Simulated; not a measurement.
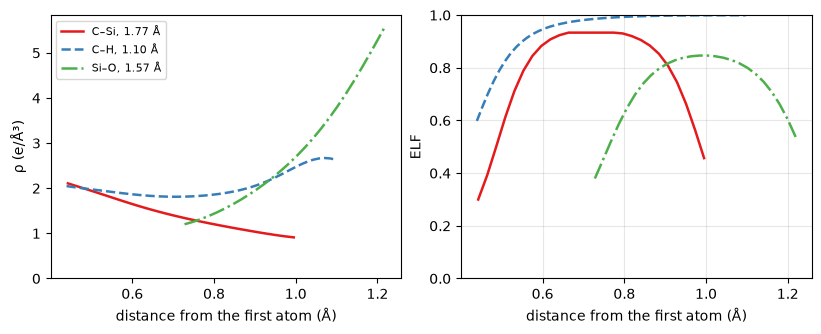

The picture shows: CH2OSi2 (charge −1, doublet). Total electron density and ELF along straight lines between neighbouring atoms. The curves leave out the atomic cores.

Geometry: B3LYP-D3(BJ)/def2-SVPD.

Level of theory: isolated molecule in a Gaussian basis; Kohn-Sham density functional theory, functional PBE0.

The calculation's input:

```
crystal:
  periodic: [false, false, false]
  atoms:
    - symbol: C
      position_ang: [1.290984, 1.140314, 0.191925]
    - symbol: O
      position_ang: [-1.445364, -2.616245, -0.069880]
    - symbol: Si
      position_ang: [-0.372170, 0.799794, -0.306347]
    - symbol: Si
      position_ang: [-0.208735, -1.677050, 0.185753]
    - symbol: H
      position_ang: [2.016068, 0.406036, 0.565928]
    - symbol: H
      position_ang: [1.705198, 2.158002, 0.150051]
basis:
  gaussian:
    orbitals: def2-TZVPD
total_charge: -1
magnetization:
  spin_polarized: true
  initial_magnetization: 1
hamiltonian:
  xc: pbe0
output: {forces: true, orbitals: {seedname: orbitals}}
```

Run with:

```sh
dft run input.yaml --threads 2 --pin off --max-ram 4350MiB --events-out events.jsonl --progress --plain --runs-dir runs
```

Question: Compare the contacts.

Answer: C–Si (1.77 Å): ρ at the midpoint is about 1.1 e/Å³; the ELF peaks at about 0.95 between the atoms; localised, covalent bonding.
C–H (1.10 Å): ρ is about 1.9 e/Å³ halfway; the ELF climbs to about 1 towards the hydrogen, as it does in any bond to H; an ordinary covalent bond to hydrogen.
Si–O (1.57 Å): ρ is about 1.4 e/Å³ halfway; the ELF peaks at about 0.85 between the atoms; a polar covalent bond.

The run behind this (6 atoms in its input) took 6 s of wall time on 2 threads of Intel Xeon 6975P-C (Granite Rapids). The host was shared with other jobs. The program was a development build.
